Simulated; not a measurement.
# CH$_{2}$Al$_{2}$ClF: what the fields show

```xyz
7

C    -0.7822   -0.5105   -0.8369
Al    0.6709   -0.7548    0.2538
Al   -0.8358    1.3197   -0.7529
Cl    0.9815    1.5854    0.6498
F    -1.5099    2.7701   -1.1675
H    -1.4164   -1.2113   -1.3678
H     1.7706   -1.5635    1.0368
```

Geometry: B3LYP/6-31G*.

The calculation used isolated molecule in a Gaussian basis; Kohn-Sham density functional theory, functional PBE0.

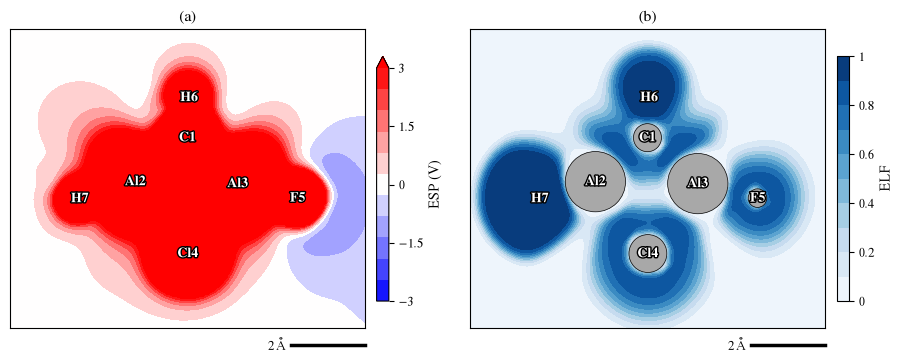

Figure 1. (a) electrostatic potential; (b) electron localisation function on the molecular plane. Grey discs cover the atomic cores in the ELF map.

Q: What do the fields say about this system?

A:
- The plane passes through C, Al, Cl, F and H nuclei.
- Al–F (1.65 Å): the ELF peaks at about 0.85 in the valence shell of F, 0.6 Å from its nucleus, and is about 0.40 at the midpoint.
- C–Al (1.83 Å): the ELF peaks at about 0.85 in the valence shell of C, 0.6 Å from its nucleus, and is about 0.65 at the midpoint.
- Al–Cl (2.31 Å): the ELF peaks at about 0.85 in the valence shell of Cl, 0.9 Å from its nucleus, and is about 0.80 at the midpoint.
- C–H (1.08 Å): the ELF climbs to about 1 towards the hydrogen, as it does in any bond to H; an ordinary covalent bond to hydrogen.
- Al–Cl (2.39 Å): the ELF peaks at about 0.85 in the valence shell of Cl, 0.9 Å from its nucleus, and is about 0.75 at the midpoint.
- The ELF also peaks beside Cl4 and F5, away from the bonds: lone-pair regions.
- In this plane, outside the dense part of the molecule, the potential is most negative (−1.2 V) near F5.

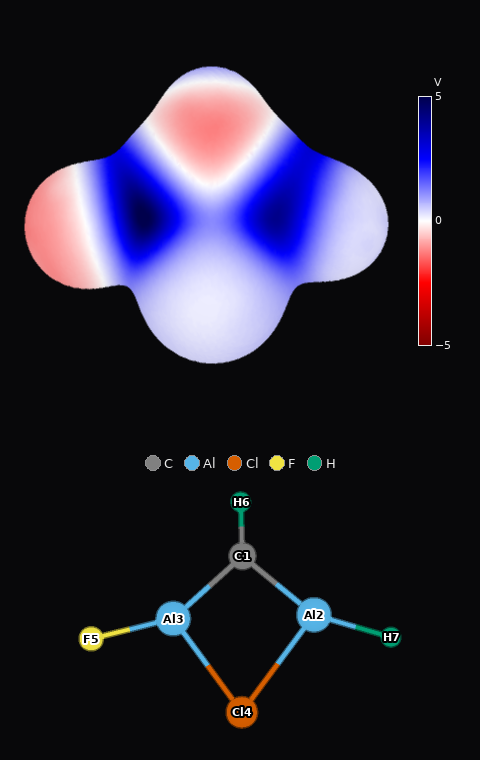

Figure 2. The electrostatic potential painted on the density surface at 0.004 e/bohr³, seen at a tilt; the colour scale runs from red (negative) to blue (positive). The bare structure is drawn below in the same view.

Q: Where is the surface potential most negative and most positive?

A: The most negative region (about −1.2 V, or −28 kcal/mol for a unit charge) lies over C1 and F5, the most positive (about +4.8 V, or +111 kcal/mol for a unit charge) over Al3.

Q: What dipole moment does the calculation give?

A: Its dipole moment is 1.74 D.

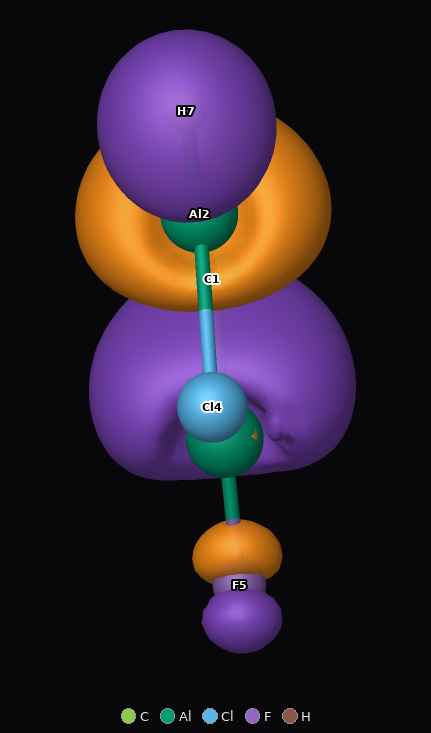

Figure 3. The HOMO−1 at ±0.08 Å⁻³ᐟ² (orange and purple are the two phases), seen at an oblique angle.

Q: What is the character of this orbital?

A: It lies mainly on C1 (about 50 %), Al3 (about 20 %), Al2 (about 20 %) and H7 (about 10 %); it is symmetric in the molecular plane (an in-plane orbital: σ, lone-pair or in-plane π type). Its energy is −7.97 eV.

Run time: the run behind this (7 atoms in its input) needed 29 s (wall time) on one thread of Intel Xeon at 2.5 GHz (Skylake/Cascade Lake). Launch command: `dft run input.yaml --threads 1 --pin off --max-ram 2610MiB --events-out events.jsonl --progress --plain --runs-dir runs`. The host was shared, so the time is rough. The program was a development build.
